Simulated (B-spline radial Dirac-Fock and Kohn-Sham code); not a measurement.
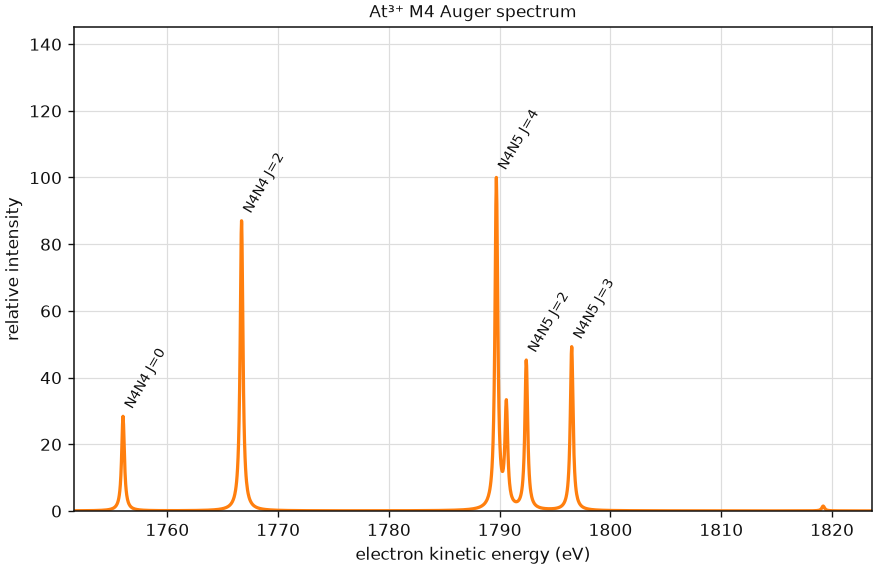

Fig. 1. The Auger multiplet of an M4 hole with both final holes in N45, lines labelled by the leading pair of holes and J, broadened by 0.30 eV full width. Kinetic energies count from the vacuum level; very weak lines are left out. Lines are named by their largest jj component, which in light atoms can differ from the customary names. The figure is for astatine in charge state +3 (At³⁺), configuration [Xe] 4f14 5d10 6s2 6p2. Computed with a B-spline radial atomic code: Dirac–Fock ΔSCF energies in intermediate coupling of the two holes, Coulomb rates, valence shells as spectators.

Describe what the figure shows.

The strongest line is M4-N4N5 J=4 at 1.7897 keV (29 % of the multiplet), followed by M4-N4N4 J=2 at 1.7667 keV (26 %), M4-N4N5 J=3 at 1.7965 keV (14 %), M4-N4N5 J=2 at 1.7924 keV (13 %). The lines shown span 1.756 keV to 1.819 keV.
